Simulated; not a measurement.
```xyz
8
charge 0, multiplicity 1
Si    0.5381    0.9273    0.0445
C    -0.5364   -0.2563    0.5644
B    -1.5561   -0.9517    1.1178
Cl    1.1177   -2.7607   -0.8441
H     1.7430    0.6460   -0.7646
H     0.3851    2.3692    0.3450
H     0.3491   -1.8839   -0.2300
H    -2.4171   -1.6044    1.5759
```

Describe the molecule in this file.

Formula CH4BClSi. Judged by distances it falls into 2 fragments: CH3BSi, HCl. This geometry has Cs symmetry. All atoms lie on one plane. Coordination, clear cases only: 1 Si trigonal planar; 1 B linear.

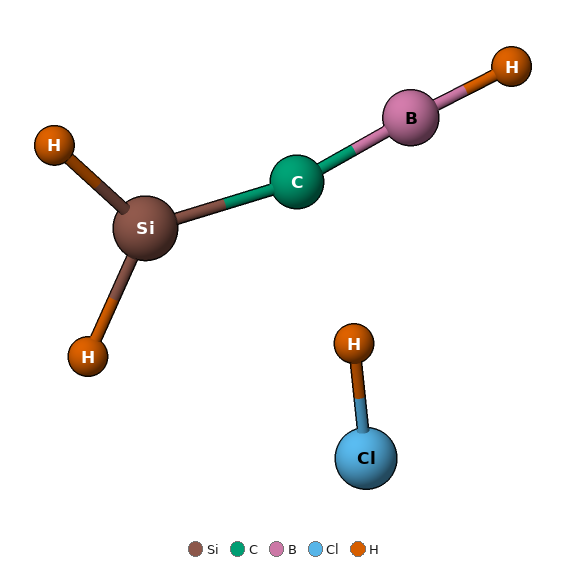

Figure made from data computed with an electronic-structure code.

Time and hardware: a run of the r2SCAN-D4/def2-TZVPP calculation behind this (8 atoms in its input) took 3.8 s of wall time on 2 threads of Intel Xeon Platinum 8259CL. The host was shared with other jobs. The program was a development build.
